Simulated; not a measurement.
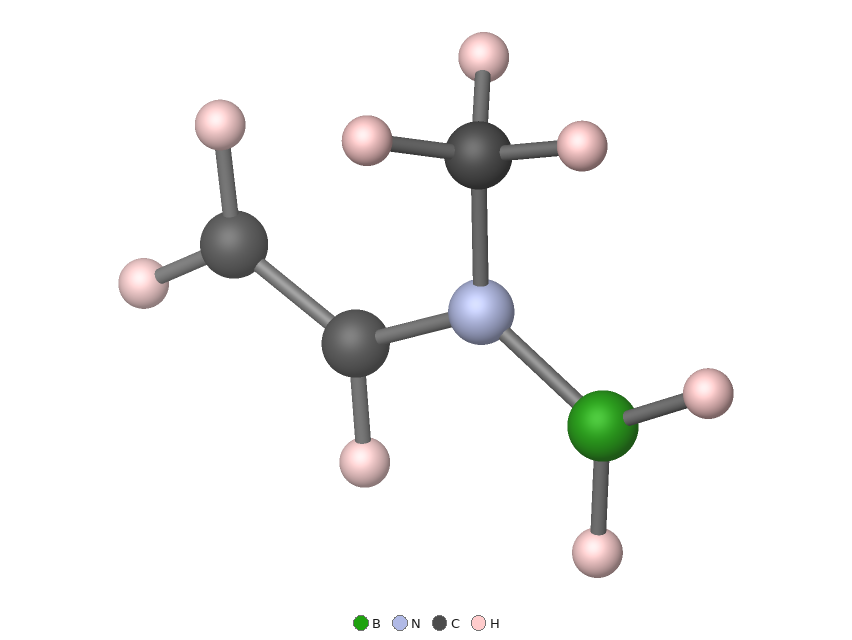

The structure as it stands in the input.

Input file:

```yaml
crystal:
  periodic: [false, false, false]
  atoms:
    - {symbol: B, position_ang: [-0.159378, 0.370526, -1.851008]}
    - {symbol: N, position_ang: [0.038320, 0.124930, -0.488303]}
    - {symbol: C, position_ang: [1.288410, 0.426593, 0.178711]}
    - {symbol: C, position_ang: [-0.969881, -0.427908, 0.300754]}
    - {symbol: C, position_ang: [-0.894068, -0.703288, 1.600305]}
    - {symbol: H, position_ang: [-1.217949, 0.095525, -2.333181]}
    - {symbol: H, position_ang: [0.732451, 0.845650, -2.488720]}
    - {symbol: H, position_ang: [1.725996, -0.479283, 0.608866]}
    - {symbol: H, position_ang: [1.131245, 1.145073, 0.988767]}
    - {symbol: H, position_ang: [1.983074, 0.849711, -0.542939]}
    - {symbol: H, position_ang: [-1.878035, -0.630339, -0.255617]}
    - {symbol: H, position_ang: [-0.009813, -0.518613, 2.195580]}
    - {symbol: H, position_ang: [-1.749971, -1.133475, 2.101687]}
basis:
  gaussian: {orbitals: def2-SVP}
hamiltonian: {xc: {name: r2SCAN}, dispersion: d4}
md: {timestep: 0.5 fs, n_steps: 30, ensemble: nve, temperature: 500, initial_velocities: maxwell_boltzmann, seed: 148}
```

It was started with:

```sh
dft run in.yaml --threads 4 --pin off --events-out ev --progress --plain --max-ram 10444MiB
```

Output (its end):

```
mean field -5400.03536594 eV, -198.4476394229 hartree, gradient 3.0e-5 eV, S^2 0.000000; 1 other end points of the search recorded, 0 dependent functions left out
the calculation of the forces begins
reference -5400.03537654 eV, -198.4476398124 hartree; 19, 19 occupied and 91, 91 virtual orbitals, 1264 factors
md step    30: t =    15.00 fs  T =   275.4 K  F+E_penalty+E_count = -5400.09785919 eV  E_kin = 0.391638 eV  conserved = -5399.70622161 eV  (30 SCF iters)
Total energy: -5400.09786979 eV, -198.4499363969 hartree
Atom 0 at    -0.137831     0.357789    -1.890895 Å, force    -1.783709    -0.331151     0.305452 eV/Å
Atom 1 at     0.020675     0.122878    -0.502579 Å, force     1.263242    -0.067653    -0.564479 eV/Å
Atom 2 at     1.256196     0.451571     0.186694 Å, force     1.359600    -1.195821    -0.388409 eV/Å
Atom 3 at    -0.945684    -0.416122     0.311413 Å, force    -1.611063     0.432977     0.380003 eV/Å
Atom 4 at    -0.877990    -0.724971     1.631107 Å, force    -0.050035    -0.712102     0.039178 eV/Å
Atom 5 at    -1.311145     0.178595    -2.376718 Å, force     1.436077     0.118315     0.405276 eV/Å
Atom 6 at     0.819548     0.750024    -2.462127 Å, force     0.293676     0.228190    -0.518412 eV/Å
Atom 7 at     1.733018    -0.464191     0.661677 Å, force    -0.726627     0.790960    -0.035143 eV/Å
Atom 8 at     1.032552     1.222225     0.918426 Å, force     0.198806     0.238917     0.574060 eV/Å
Atom 9 at     2.055129     0.784087    -0.505667 Å, force    -0.576893     0.227932    -0.013877 eV/Å
Atom 10 at    -1.917804    -0.415661    -0.234715 Å, force     0.339366    -0.292384     0.567223 eV/Å
Atom 11 at     0.075107    -0.847457     2.228231 Å, force    -1.098391     0.432991    -0.614990 eV/Å
Atom 12 at    -1.851347    -1.047966     2.082301 Å, force     0.955952     0.128829    -0.135882 eV/Å
Dipole moment:     0.187473     0.012633     0.206037 e Å
```

The run converged.

Time and hardware: the run behind this (13 atoms in its input) needed 37 s of wall time on 4 threads of Intel Xeon Platinum 8488C. The host was shared with other jobs. The program was a development build.
